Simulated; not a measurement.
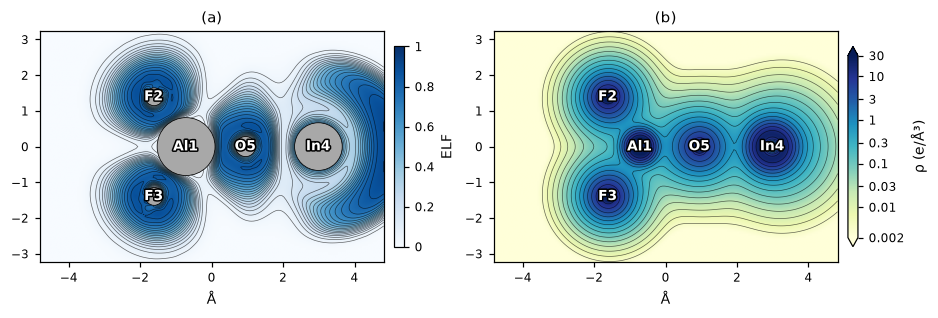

Figure 1: AlF₂InO (SMILES [F][Al]([F])[O][In]). (a) ELF; (b) electron density on the molecular plane. Grey discs cover the atomic cores in the ELF map.

Geometry: PBE0-D3(BJ)/def2-SVP; core potentials replace the inner electrons of In.

These are results of an electronic-structure code, isolated molecule in a Gaussian basis; Kohn-Sham density functional theory, functional PBE0, not measurements.

```xyz
5

Al   -0.1907    0.7577    0.4548
F    -1.2503    1.8443    1.1213
F     1.3354    0.7957    1.1009
In   -1.1540   -1.5712   -2.2614
O    -0.6250   -0.2897   -0.7674
```

Describe what can be read from this map.

- The section cuts through Al, F, In and O sites.
- Al–F (1.66 Å): ρ is about 0.9 e/Å³ halfway; the ELF peaks at about 0.85 in the valence shell of F, 0.5 Å from its nucleus, and is about 0.40 at the midpoint.
- Al–O (1.67 Å): ρ is about 0.97 e/Å³ halfway; the ELF peaks at about 0.85 in the valence shell of O, 0.6 Å from its nucleus, and is about 0.40 at the midpoint.
- In–O (2.04 Å): the density is about 0.66 e/Å³ at the midpoint; the ELF peaks at about 0.85 in the valence shell of O, 0.6 Å from its nucleus, and drops to about 0.15 between the two atoms.
- The ELF also peaks beside F3, O5 and F2, away from the bonds: lone-pair regions.

The run behind this (5 atoms in its input) took 6 s on one thread of AMD EPYC 9R45 (Zen 5). Command: `dft run input.yaml --threads 1 --pin off --max-ram 2610MiB --events-out events.jsonl --progress --plain --runs-dir runs`. The host was shared, so the time is rough. The program was a development build.
